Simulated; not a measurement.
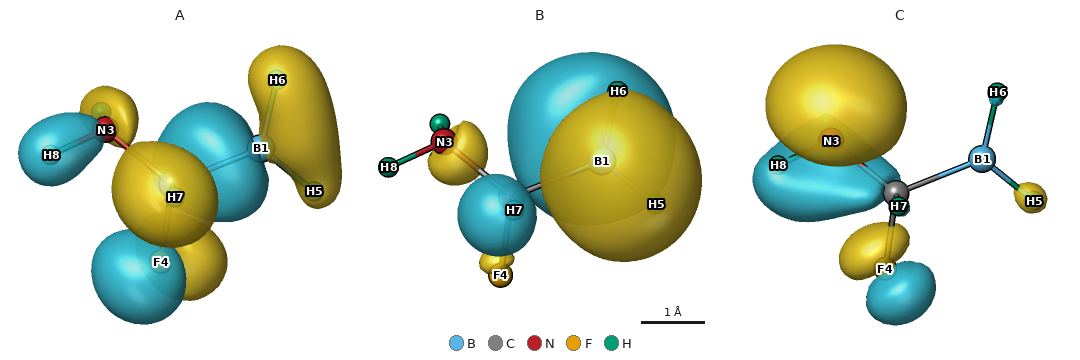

Figure. CH$_{5}$BFN (SMILES BC(N)F). Three frontier orbitals at ±0.1 Å⁻³ᐟ² (yellow and cyan are the two phases), in no order.

Method: RKS B3LYP/def2-SVP.

```xyz
9

B    -0.5185    1.1343   -0.4710
C     0.2729   -0.2073   -0.2620
N     0.3297   -0.7120    1.0630
F    -0.0993   -1.1944   -1.2074
H    -1.1690    1.3083   -1.4686
H    -0.3802    2.0226    0.3302
H     1.3072    0.0996   -0.5573
H     0.9350   -1.5289    1.1360
H    -0.5892   -0.9683    1.4200
```

> Order the three orbitals by energy and name them.

A is the HOMO−1 (−8.34 eV). Its weight (Hirshfeld) is mainly on F4 (about 35 %), C2 (about 25 %), B1 (about 20 %) and H7 (about 10 %). C is the HOMO (−7.36 eV). Its weight (Hirshfeld) is mainly on N3 (about 70 %), F4 (about 10 %) and C2 (about 5 %); largely a lone pair of N3. B is the LUMO (−1.97 eV). By Hirshfeld shares it lies mainly on B1 (about 65 %), C2 (about 10 %), H5 (about 5 %) and H6 (about 5 %).

> What is the HOMO–LUMO gap?

5.39 eV between the orbital energies.

The B3LYP/def2-SVP relaxation behind this (9 atoms in its input) took 1.9 min of wall time on one thread (processor not recorded). Launch command: `dft run input.yaml --threads 1 --pin off --max-ram 2048MiB --backend cpu --events-out ev --progress --plain --runs-dir out`. The program was a development build.
